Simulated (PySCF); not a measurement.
C$_{3}$H$_{7}$ClOSi

```xyz
13

O     1.7939    0.2333    1.5253
Si    1.5542    0.3081   -0.0728
C    -0.2848    0.1569   -0.5142
C    -1.3312    0.6078    0.4716
C    -1.1880   -0.8372    0.1404
Cl   -0.5602   -1.9405    1.3620
H     1.4274   -0.4846    2.0414
H     2.2581   -0.7577   -0.7883
H     2.0064    1.6546   -0.3904
H    -0.5184    0.3352   -1.5573
H    -0.9921    0.9373    1.4423
H    -2.2136    1.1243    0.1214
H    -1.9561   -1.3370   -0.4350
```

Geometry: GFN2-xTB.

These are results of PBE0/def2-SVPD, SCF density, gas phase (PySCF), not measurements.

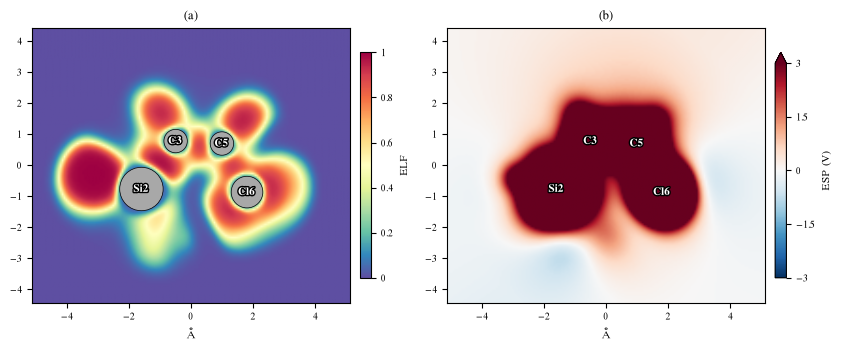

Figure 1. (a) electron localisation function; (b) electrostatic potential on the plane of atoms Si2, C3 and C5. Grey discs cover the atomic cores in the ELF map.

### Describe what can be read from this map.

Atoms in the plane: Si, C and Cl.
C–C (1.49 Å): the ELF peaks at about 0.85 between the atoms, as expected for localised, covalent bonding.
C–Cl (1.76 Å): the ELF peaks at about 0.90 between the atoms; localised, covalent bonding.
C–Si (1.90 Å): the ELF peaks at about 0.95 between the atoms, as expected for a covalent bond.
The ELF also peaks beside Cl6, away from the bonds: lone-pair regions.
In this plane, outside the dense part of the molecule, the potential is most negative (−0.7 V) near O1, which lies off the plane.

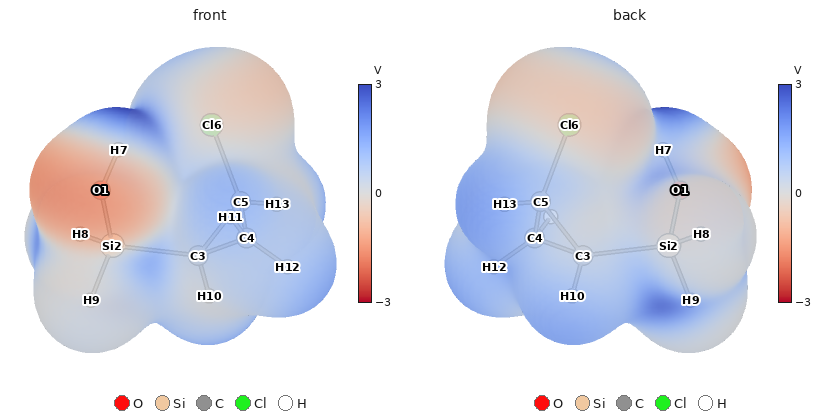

Figure 2. The electrostatic potential painted on the density surface at 0.004 e/bohr³, seen from the front and from behind; red is negative and blue positive.

### Which sites attract a positive test charge, and which a negative one?

A positive charge is drawn to the negative regions and a negative charge to the positive ones. The most negative region (about −1.6 V) lies over O1, the most positive (about +2.7 V) over H7. Cl6 shows a σ-hole: about +0.8 V at the tip opposite its bond, against about −0.1 V on its flanks. O1 is a likely acceptor of a hydrogen bond.

The TDDFT PBE0/def2-SVPD run behind this (13 atoms in its input) took 59 s of wall time on one thread of Arm Neoverse N1, with a peak memory of 0.72 GiB. The host was shared with other jobs.
